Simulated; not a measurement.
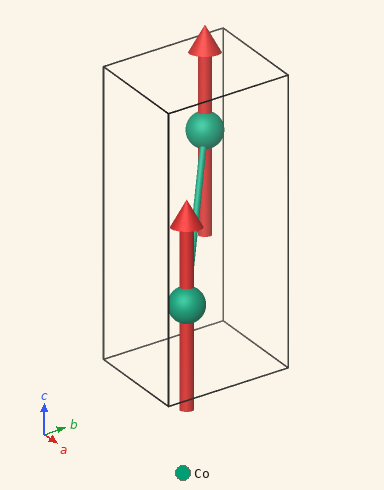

An orthographic ball-and-stick view of the structure, slightly off an axis. Thin lines show the simulation cell, with boundary atoms drawn in all their periodic places. Arrows are the site magnetic moments above 0.25 μB; longer means larger, in their computed directions (spin part only); red points roughly along the largest moment (counted as +), blue roughly against it and purple across it.

This is the state reached for Co. The numbers come from DFT PBE, spin-orbit coupling, plane waves, PAW, using wavefunction cutoff 420 eV, k-point mesh 16×16×8, Gaussian smearing of 0.05 eV, spinor wavefunctions.

Describe the magnetic state.

Ferromagnetic (within this cell). Site moments: 2 Co +1.6 μB. The net spin moment of the whole cell is 3.2 μB.

Starting structure: the standard structure of this element. Earlier steps of the study may have refined or changed the cell and positions. It went into a calculation with the program.

At this level of theory the cell isn't at rest (stretched, at -5 GPa), so its distances can differ from those at equilibrium, the more so the softer the solid, and its magnetic state may change on relaxation.

A run of the PBE single point with spin-orbit coupling behind this (2 atoms in its input) needed 3.8 s on 8 threads of Intel Xeon 6975P-C (Granite Rapids), with a peak memory of 0.74 GiB. Command: `dft run input.yaml --threads 8 --pin off --max-ram 16384MiB --backend cpu --events-out ev --progress --plain --runs-dir out`. The host was shared, so the time is rough. The program was a development build.
